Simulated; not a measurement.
**Geometry relaxation of Mn₄W (part 1 of 4)**

Mn₄W (Pm-3m, 5 atoms in the cell), computed with DFT PBE, scalar-relativistic, plane waves, PAW, spin-polarised.

The structure was made by a generator, so it may or may not be a known phase. Figures and captions count atoms from 1; the log counts them from 0 in places.

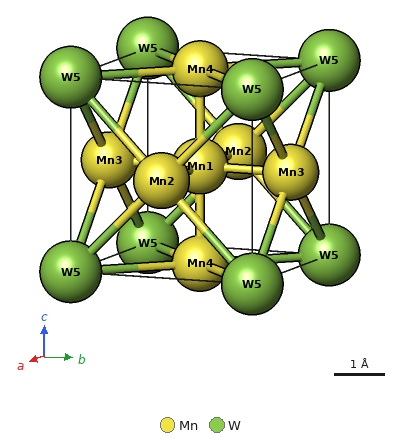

Figure 1. The structure as given in the input (ball-and-stick view of the cell of the calculation, seen slightly off an axis; atoms are numbered from 1 in the order of the input).

**Key numbers**

- outcome: converged
- space group (tolerance 0.01 Å): Pm-3m (221)
- electrons treated: 74
- free energy: −25974.2924 eV
- Fermi energy: 17.498 eV
- gap on the k-point mesh: none (metallic)
- net moment of the cell: 1.48 μB
- integrated absolute moment: 5.16 μB
- pressure: 0.20 GPa
- final volume: 69.30 Å³
- largest force (length of the vector) at the end: under 0.001 eV/Å
- final cell: a = 4.108 Å, b = 4.108 Å, c = 4.108 Å, α = 90.00°, β = 90.00°, γ = 90.00°
- hardware: 1 thread of AMD EPYC (Zen 3), 189 GiB of memory available, shared host
- wall time: 1.8 min
- peak memory: 0.57 GiB

**Remarks**

The electronic state found may not be the lowest one. Notes on the run: some starting moments were not kept. Spin–orbit coupling is left out, which matters for W.

**The input**
```yaml
crystal:
  lattice:
    - [4.00835358, 0.0, 0.0]
    - [0.0, 4.00835358, 0.0]
    - [0.0, 0.0, 4.00835358]
  atoms:
    - { symbol: Mn, position: [0.5, 0.5, 0.5], spin: 4.0 }
    - { symbol: Mn, position: [0.0, 0.5, 0.5], spin: 4.0 }
    - { symbol: Mn, position: [0.5, 0.0, 0.5], spin: 4.0 }
    - { symbol: Mn, position: [0.5, 0.5, 0.0], spin: 4.0 }
    - { symbol: W, position: [0.0, 0.0, 0.0] }
basis:
  ecutwfc: 420
kpoints:
  mp_grid: { grid: [4, 4, 4] }
hamiltonian:
  xc: pbe
scf:
  occupations: { method: gaussian, width: 0.1 }
  lower_state_search: "off"
output:
  forces: true
  stress: true
  eigenvalues: true
  populations: true
magnetization:
  spin_polarized: true
relax:
  adjacent_minimum: "off"
  f_tol: 0.04
  max_steps: 70
  cell: { stress_tol: 0.4 }
```

Command:
```bash
dft run input.yaml --threads 1 --pin off --max-ram 2560MiB --backend cpu --events-out ev --progress --plain --runs-dir out
```

**Log**
```
Engine: dft, x86_64-unknown-linux-gnu
Pseudopotentials: kind: paw
Pseudopotential: Mn, paw, valence charge 15, recommended cutoff 420 eV (normal), Mn.paw
Pseudopotential: W, paw, valence charge 14, recommended cutoff 420 eV (normal), W.paw
Functional definition: PBE
  parameter kappa = 0.804
  parameter beta = 0.06672455060314922
  exchange = pbe_x(kappa = kappa, mu = beta*pi^2/3)
  correlation = pbe_c(beta = beta)
Crystal: 5 atoms, lattice volume = 64.402 Å³
Basis set: ecut = 420 eV, 1237 PW (Γ), exchange–correlation on 54×54×54 points (8 copies of the dense FFT grid, shifted against one another)
Bands: 54, of which v1, the nominal top of the filled ones, is band 37 counted from 1 (36 counted from 0)
Symmetry: 48 space group operations
Space group: Pm-3m (ITA 221), of the structure as read, at distance tolerance 4.0e-5 Å
Magnetic group: BNS 221.92 (UNI 1594), of the structure as read, at distance tolerance 4.0e-5 Å
k-points: 10 of 64
Non-local potential: Mn, projectors of the file, l = 0: 3, l = 1: 2, l = 2: 3, l = 3: 1
Non-local potential: W, projectors of the file, l = 0: 3, l = 1: 2, l = 2: 2, l = 3: 1
PAW form: soft (Blöchl's): semilocal exchange-correlation on the pseudo side does not see the compensation charge
PAW one-centre angular grid: Mn, 590 points (default); XC on 64 Gauss nodes
PAW one-centre angular grid: W, 590 points (default); XC on 64 Gauss nodes
Initial density: superposition of atomic densities (chi_scale 0.1, normalization cell, long waves kept (reshape's long-wave potential 0.00 eV rms))
Starting moments: Σ|m| = 16 μB on 4 of 5 sites
Initial wavefunctions: pseudopotential atomic-orbital guess
Functional: x = pbe(κ = 0.804, μ = 0.2195149727645171), c = pbe(β = 0.06672455060314922)
SCF iter   1: F=—  HF=-25988.965840 eV  |F-HF|=—  |Δ(HF+E_count)|=         —  Δρ=2.76e-1 (↑9.84e-2 ↓2.76e-1)  dr2=1.54e2  dr2_m=7.51e0  M=9.952 μB ∫|m|=10.315 μB  β_m=0.30  ethr=3.10e-3  ⟨swp⟩=5.8  Hψ=3527  notcnv=0  defer=5
preconditioner: auto → Kerker (q_TF=auto, 2.792 Å⁻¹)  [metal: Δε(μ)=0.043 eV  Ē_g=8.713 eV  σ=0.100 eV  W_gap=0.23  n_scr=26 (ndim 8)  ℏωp=27.0 eV  f_vac=0.000  D(μ)=5.01/eV (n_scr^D=56)]
spin=Collinear: Kerker preconditioning applied to the charge; magnetization (m = ρ↑ − ρ↓) channel mixes plain (no charge-response kernel on spin).
SCF iter   2: F=—  HF=-25973.696314 eV  |F-HF|=—  |Δ(HF+E_count)|=    1.53e1  Δρ=1.71e-1 (↑1.71e-1 ↓1.63e-1)  dr2=2.58e1  dr2_m=1.27e1  M=7.830 μB ∫|m|=9.001 μB  β_m=0.30  ethr=3.10e-3  ⟨swp⟩=3.9  Hψ=2551  notcnv=0  defer=100
SCF iter   3: F=—  HF=-25971.359719 eV  |F-HF|=—  |Δ(HF+E_count)|=    2.34e0  Δρ=1.49e-1 (↑1.49e-1 ↓1.36e-1)  dr2=1.56e1  dr2_m=9.53e0  M=8.621 μB ∫|m|=9.918 μB  β_m=0.30  ethr=3.10e-3  ⟨swp⟩=3.2  Hψ=2362  notcnv=0  defer=95
SCF iter   4: F=—  HF=-25970.303646 eV  |F-HF|=—  |Δ(HF+E_count)|=    1.06e0  Δρ=1.73e-1 (↑1.73e-1 ↓1.15e-1)  dr2=2.77e0  dr2_m=1.18e1  M=7.991 μB ∫|m|=9.293 μB  β_m=0.30  ethr=3.10e-3  ⟨swp⟩=3.2  Hψ=1801  notcnv=0  defer=87
SCF iter   5: F=—  HF=-25971.442448 eV  |F-HF|=—  |Δ(HF+E_count)|=    1.14e0  Δρ=1.17e-1 (↑8.41e-2 ↓1.17e-1)  dr2=5.54e0  dr2_m=5.60e0  M=7.659 μB ∫|m|=9.323 μB  β_m=0.30  ethr=3.10e-3  ⟨swp⟩=3.0  Hψ=2027  notcnv=0  defer=87
SCF iter   6: F=—  HF=-25971.940736 eV  |F-HF|=—  |Δ(HF+E_count)|=   4.98e-1  Δρ=1.45e-1 (↑1.45e-1 ↓8.53e-2)  dr2=1.29e1  dr2_m=6.98e0  M=7.684 μB ∫|m|=8.873 μB  β_m=0.30  ethr=3.10e-3  ⟨swp⟩=3.0  Hψ=1712  notcnv=0  defer=87
SCF iter   7: F=—  HF=-25971.425477 eV  |F-HF|=—  |Δ(HF+E_count)|=   5.15e-1  Δρ=1.27e-1 (↑1.27e-1 ↓9.34e-2)  dr2=3.33e0  dr2_m=6.93e0  M=7.363 μB ∫|m|=8.727 μB  β_m=0.30  ethr=3.10e-3  ⟨swp⟩=2.0  Hψ=1452  notcnv=0  defer=89
SCF iter   8: F=—  HF=-25971.927342 eV  |F-HF|=—  |Δ(HF+E_count)|=   5.02e-1  Δρ=8.86e-2 (↑8.33e-2 ↓8.86e-2)  dr2=1.86e-1  dr2_m=4.35e0  M=6.695 μB ∫|m|=8.369 μB  β_m=0.30  ethr=3.10e-3  ⟨swp⟩=2.2  Hψ=1288  notcnv=0  defer=89
SCF iter   9: F=—  HF=-25972.433066 eV  |F-HF|=—  |Δ(HF+E_count)|=   5.06e-1  Δρ=8.06e-2 (↑7.14e-2 ↓8.06e-2)  dr2=5.41e-1  dr2_m=3.37e0  M=5.950 μB ∫|m|=7.799 μB  β_m=0.30  ethr=2.51e-4  ⟨swp⟩=2.0  Hψ=1367  notcnv=0  defer=87
SCF iter  10: F=—  HF=-25972.757826 eV  |F-HF|=—  |Δ(HF+E_count)|=   3.25e-1  Δρ=6.79e-2 (↑6.41e-2 ↓6.79e-2)  dr2=9.38e-2  dr2_m=2.56e0  M=5.394 μB ∫|m|=7.340 μB  β_m=0.30  ethr=2.51e-4  ⟨swp⟩=2.0  Hψ=1386  notcnv=0  defer=87
Mixer restart at iter 10: flushing history
spin-set hold released at iteration 10 (the charge has settled, or the pull on large starting moments outlasts its swing): the magnetisation degrees of freedom join the quasi-Newton model from the next iteration; the mixer history was flushed
SCF iter  11: F=—  HF=-25973.037224 eV  |F-HF|=—  |Δ(HF+E_count)|=   2.79e-1  Δρ=6.28e-2 (↑6.28e-2 ↓5.68e-2)  dr2=3.79e-2  dr2_m=2.10e0  M=4.818 μB ∫|m|=6.914 μB  β_m=0.50  ethr=1.27e-4  ⟨swp⟩=1.6  Hψ=1160  notcnv=0  defer=87
SCF iter  12: F=—  HF=-25973.983502 eV  |F-HF|=—  |Δ(HF+E_count)|=   9.46e-1  Δρ=5.63e-2 (↑3.04e-2 ↓5.63e-2)  dr2=3.62e0  dr2_m=5.62e-1  M=3.228 μB ∫|m|=6.116 μB  β_m=0.42  ethr=5.12e-5  ⟨swp⟩=3.1  Hψ=2470  notcnv=0  defer=87
SCF iter  13: F=—  HF=-25974.051876 eV  |F-HF|=—  |Δ(HF+E_count)|=   6.84e-2  Δρ=2.88e-2 (↑1.12e-2 ↓2.88e-2)  dr2=9.23e-1  dr2_m=7.63e-2  M=1.586 μB ∫|m|=5.315 μB  β_m=0.37  ethr=5.12e-5  ⟨swp⟩=3.0  Hψ=2406  notcnv=0  defer=102
SCF iter  14: F=—  HF=-25973.993606 eV  |F-HF|=—  |Δ(HF+E_count)|=   5.83e-2  Δρ=2.16e-2 (↑2.16e-2 ↓1.02e-2)  dr2=1.12e-1  dr2_m=1.37e-1  M=1.124 μB ∫|m|=4.960 μB  β_m=0.68  ethr=5.12e-5  ⟨swp⟩=2.4  Hψ=1876  notcnv=0  defer=106
SCF iter  15: F=—  HF=-25974.027401 eV  |F-HF|=—  |Δ(HF+E_count)|=   3.38e-2  Δρ=1.15e-2 (↑1.15e-2 ↓9.54e-3)  dr2=5.64e-3  dr2_m=6.40e-2  M=1.290 μB ∫|m|=4.891 μB  β_m=0.84  ethr=5.12e-5  ⟨swp⟩=2.0  Hψ=1699  notcnv=0  defer=106
SCF iter  16: F=—  HF=-25974.080208 eV  |F-HF|=—  |Δ(HF+E_count)|=   5.28e-2  Δρ=1.31e-2 (↑1.31e-2 ↓4.33e-3)  dr2=7.15e-2  dr2_m=3.81e-2  M=0.798 μB ∫|m|=3.888 μB  β_m=0.92  ethr=7.62e-6  ⟨swp⟩=2.7  Hψ=2070  notcnv=0  defer=106
SCF iter  17: F=—  HF=-25974.107097 eV  |F-HF|=—  |Δ(HF+E_count)|=   2.69e-2  Δρ=7.34e-3 (↑7.34e-3 ↓3.64e-3)  dr2=4.52e-2  dr2_m=9.81e-3  M=0.588 μB ∫|m|=3.099 μB  β_m=0.96  ethr=7.62e-6  ⟨swp⟩=2.3  Hψ=2014  notcnv=0  defer=106
SCF iter  18: F=—  HF=-25974.111844 eV  |F-HF|=—  |Δ(HF+E_count)|=   4.75e-3  Δρ=3.51e-3 (↑3.51e-3 ↓2.09e-3)  dr2=1.71e-2  dr2_m=5.39e-4  M=0.622 μB ∫|m|=2.643 μB  β_m=0.83  ethr=7.62e-6  ⟨swp⟩=2.0  Hψ=1813  notcnv=0  defer=106
SCF iter  19: F=—  HF=-25974.111329 eV  |F-HF|=—  |Δ(HF+E_count)|=   5.15e-4  Δρ=1.70e-3 (↑1.70e-3 ↓1.22e-3)  dr2=4.84e-3  dr2_m=1.16e-4  M=0.631 μB ∫|m|=2.704 μB  β_m=0.91  ethr=7.62e-6  ⟨swp⟩=1.0  Hψ=990  notcnv=0  defer=106
SCF iter  20: F=—  HF=-25974.111150 eV  |F-HF|=—  |Δ(HF+E_count)|=   1.79e-4  Δρ=2.11e-4 (↑2.11e-4 ↓1.67e-4)  dr2=2.95e-5  dr2_m=1.23e-5  M=0.629 μB ∫|m|=2.715 μB  β_m=0.96  ethr=6.54e-6  ⟨swp⟩=1.0  Hψ=974  notcnv=0  defer=106
SCF iter  21: F=—  HF=-25974.111331 eV  |F-HF|=—  |Δ(HF+E_count)|=   1.81e-4  Δρ=8.31e-5 (↑6.18e-5 ↓8.31e-5)  dr2=1.34e-6  dr2_m=2.70e-6  M=0.631 μB ∫|m|=2.718 μB  β_m=0.98  ethr=3.99e-8  ⟨swp⟩=2.4  Hψ=1523  notcnv=0  defer=106
SCF iter  22: F=—  HF=-25974.111336 eV  |F-HF|=—  |Δ(HF+E_count)|=   5.39e-6  Δρ=9.93e-5 (↑9.65e-5 ↓9.93e-5)  dr2=2.25e-5  dr2_m=5.85e-7  M=0.634 μB ∫|m|=2.724 μB  β_m=0.98  ethr=1.81e-9  ⟨swp⟩=2.2  Hψ=1726  notcnv=0  defer=106
SCF iter  23: F=—  HF=-25974.111336 eV  |F-HF|=—  |Δ(HF+E_count)|=   2.49e-7  Δρ=3.01e-5 (↑1.57e-5 ↓3.01e-5)  dr2=9.39e-7  dr2_m=1.27e-7  M=0.634 μB ∫|m|=2.721 μB  β_m=0.99  ethr=1.81e-9  ⟨swp⟩=2.6  Hψ=1692  notcnv=0  defer=106
SCF iter  24: F=—  HF=-25974.111336 eV  |F-HF|=—  |Δ(HF+E_count)|=   2.37e-7  Δρ=1.27e-5 (↑1.27e-5 ↓1.08e-5)  dr2=2.44e-7  dr2_m=1.88e-8  M=0.634 μB ∫|m|=2.718 μB  β_m=0.91  ethr=1.27e-9  ⟨swp⟩=2.0  Hψ=1290  notcnv=0  defer=106
SCF iter  25: F=—  HF=-25974.111336 eV  |F-HF|=—  |Δ(HF+E_count)|=   2.96e-8  Δρ=1.56e-5 (↑1.56e-5 ↓6.58e-6)  dr2=3.23e-7  dr2_m=1.61e-8  M=0.634 μB ∫|m|=2.718 μB  β_m=0.75  ethr=3.30e-10  ⟨swp⟩=2.3  Hψ=1493  notcnv=0  defer=106
SCF iter  26: F=-25974.111336 eV  HF=-25974.111336 eV  |F-HF|=4.84e-10  |Δ(HF+E_count)|=   1.62e-8  Δρ=2.72e-6 (↑2.72e-6 ↓2.28e-6)  dr2=3.06e-9  dr2_m=2.88e-9  M=0.634 μB ∫|m|=2.718 μB  ethr=1.35e-10  ⟨swp⟩=9.9  Hψ=4766  notcnv=0
WARN: the starting moments were not kept: 1 of 4 ended reversed and 3 kept their direction, counting a site from 0.1 of the cell's largest site moment. The largest reversed, site 0 (counted from 0, in the order of the report's site_moments_mub), started with +4.0 μB and closes at -2.9e-1 μB in its sphere. The net magnetisation is 6.3e-1 μB in size, at most 0.1 of the 16 μB that the starting moments add up to as vectors. The SCF closed on another magnetic arrangement than the starting moments describe; that does not show which of the two is lower. To try another start: change the starting moments (crystal.atoms[].spin, magnetization.per_species, magnetization.initial_magnetization, or on a non-collinear deck that types none of these the spinor_matrix: blocks that start its atoms; where the total moment is fixed, keep their sum and leave initial_magnetization as it is; typed ones take the place of any that the run laid by itself, positive ones on a crystal's lanthanoids without a Hubbard term where scf.initial_density.shell_occupations: [] is typed); see also scf.mixing.spin_hold.
SCF 1 converged in 26 iterations: F = -25974.111336 eV  dr2 = 3.06e-9
  greatest PAW one-centre occupation: 1.001 electrons in one spin orbital (limit 2), on the Mn atom at site 0 (counted from 0), in its partial waves of l = 1
relax step   1: F+E_penalty+E_count = -25974.11133619 eV  Δ(F+E_penalty+E_count) = +0.000e0 eV  max|allowed force component| = 5.817e-29 eV/Å  Δτ_max = 0.0000 Å  P = +14.240 GPa  Ω = 64.402 Å³  (26 SCF iters, dr2 threshold 1.00e-7 eV, accepted)
Crystal: 5 atoms, lattice volume = 69.038 Å³
Basis set: ecut = 420 eV, 1357 PW (Γ), exchange–correlation on 54×54×54 points (8 copies of the dense FFT grid, shifted against one another)
Initial density: handed on by an earlier stage of this run
Starting moments: Σ|m| = 16 μB on 4 of 5 sites; this step starts from the density that it was given
Initial wavefunctions: those handed on with the density
iter 1 solved again at ethr=2.48e-3 eV; its pass at ethr=3.10e-3 eV (dr2=1.83e0 eV) is discarded
```
